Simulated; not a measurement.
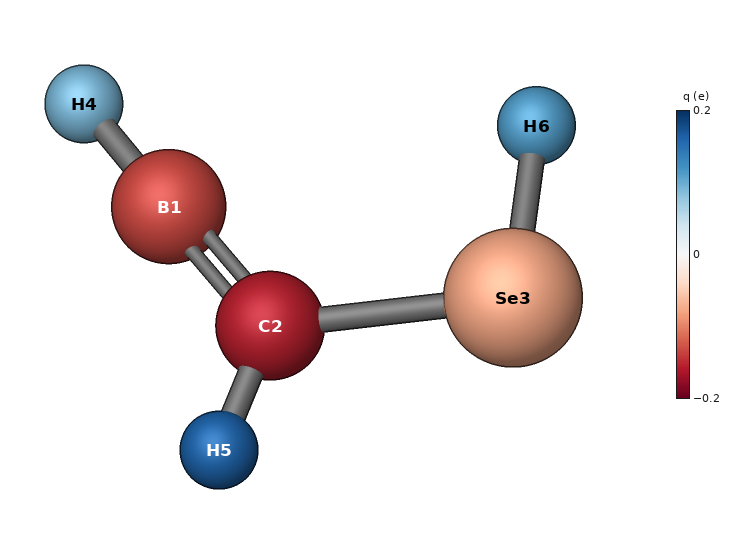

Atoms are coloured by their Mulliken charges. The computed structure is the end point of a PBE0-D4/def2-TZVP optimisation. No frequency run is at hand to confirm it as a minimum. Method: RKS PBE0-D4/def2-TZVP.

> Which atom carries the highest charge (most positive or least negative)?

H5 (0.16 e).

> And the lowest?

C2 (−0.15 e).

List the Mulliken charges.

| atom | value (e) |
| --- | --- |
| B1 | −0.13 |
| C2 | −0.15 |
| Se3 | −0.08 |
| H4 | 0.09 |
| H5 | 0.16 |
| H6 | 0.11 |

Mulliken values depend strongly on the basis set and can even reverse the polarity of a bond.

The PBE0-D4/def2-TZVP relaxation behind this (6 atoms in its input) took 21 s of wall time on 2 threads of Arm Neoverse V2. The host was shared, and the program was a development build.
